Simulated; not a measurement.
**C₄H₉B (SMILES C=CB(C)C): density, localisation and related maps**

```yaml
atoms:
  - { symbol: C, position_ang: [-2.2087, -0.3274, 0.1277] }
  - { symbol: C, position_ang: [-1.1844, 0.2507, -0.5030] }
  - { symbol: B, position_ang: [0.3071, 0.0927, -0.0797] }
  - { symbol: C, position_ang: [0.7473, -0.7699, 1.1522] }
  - { symbol: C, position_ang: [1.3922, 0.8350, -0.9378] }
  - { symbol: H, position_ang: [-2.0550, -0.9583, 0.9983] }
  - { symbol: H, position_ang: [-3.2399, -0.2008, -0.1910] }
  - { symbol: H, position_ang: [-1.4254, 0.8691, -1.3690] }
  - { symbol: H, position_ang: [1.3168, -0.1413, 1.8481] }
  - { symbol: H, position_ang: [1.4592, -1.5362, 0.8212] }
  - { symbol: H, position_ang: [-0.0469, -1.2641, 1.7137] }
  - { symbol: H, position_ang: [2.4224, 0.7000, -0.6030] }
  - { symbol: H, position_ang: [1.3257, 0.5107, -1.9843] }
  - { symbol: H, position_ang: [1.1768, 1.9107, -0.9644] }
```

Geometry: PBE0-D4/def2-TZVP.

Computed with an electronic-structure code, RKS PBE0-D4/def2-TZVPP.

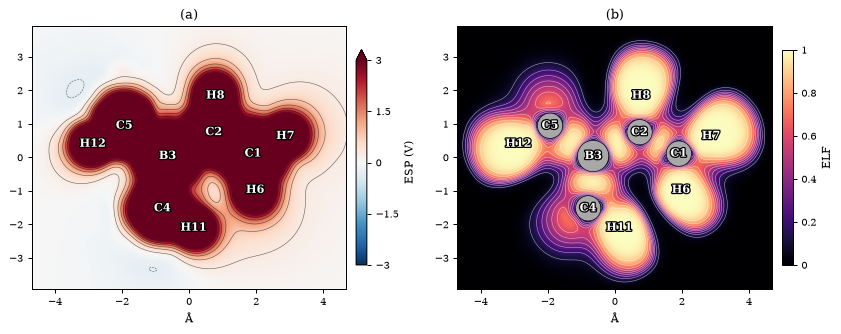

Figure 1. (a) molecular electrostatic potential; (b) electron localisation function on the plane of atoms C1, C2 and H8. Grey discs cover the atomic cores in the ELF map.

Q: What does the map show?

A: Atoms in the plane: C, B and H.
C–C (1.33 Å): the ELF peaks at about 0.95 between the atoms; a short, multiple covalent bond.
C–B (1.56 Å): the ELF peaks at about 1 between the atoms; localised, covalent bonding.
C–H (1.09 Å): the ELF climbs to about 1 towards the hydrogen, as it does in any bond to H: an ordinary covalent bond to hydrogen.
In this plane, outside the dense part of the molecule, the potential is most negative (−0.3 V) near C5.

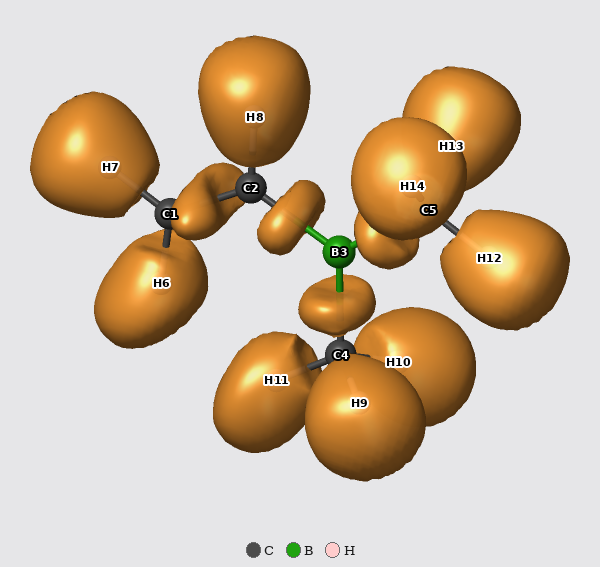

Figure 2. Isosurface of the electron localisation function at 0.8 (orange), seen at an oblique angle. Only the valence region is drawn (cores and ρ < 0.01 e/Å³ removed).

Q: Describe the localisation domains.

A: The surface consists of three regions between bonded B–C atoms (shared pairs), one region between bonded C–C atoms (shared pairs) and nine regions around hydrogen nuclei.

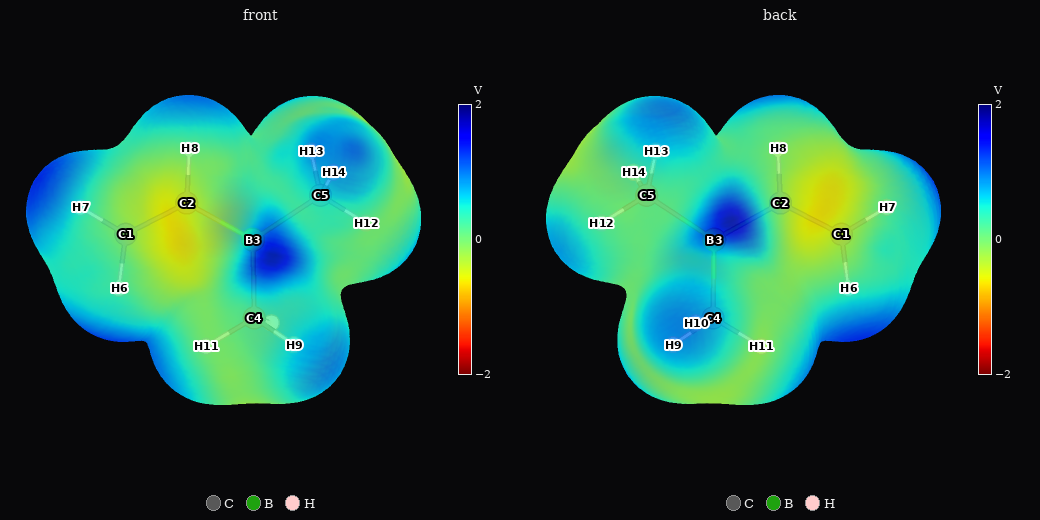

Figure 3. The molecular electrostatic potential painted on the density surface at 0.004 e/bohr³, seen from the front and from behind; the colour scale runs from red (negative) to blue (positive).

Q: Where is the surface potential most negative and most positive?

A: The most negative region (about −0.7 V, or −16 kcal/mol for a unit charge) lies over the π face of C1 and C2, the most positive (about +1.6 V, or +37 kcal/mol for a unit charge) over B3.

Time and hardware: a run of the PBE0-D4/def2-TZVPP single point behind this (14 atoms in its input) took 3.1 s on 4 threads of Arm Neoverse V2. The command was `dft run in.yaml --threads 4 --pin off --events-out ev --progress --plain --max-ram 10444MiB`. The host was shared, so the time is rough. The program was a development build.
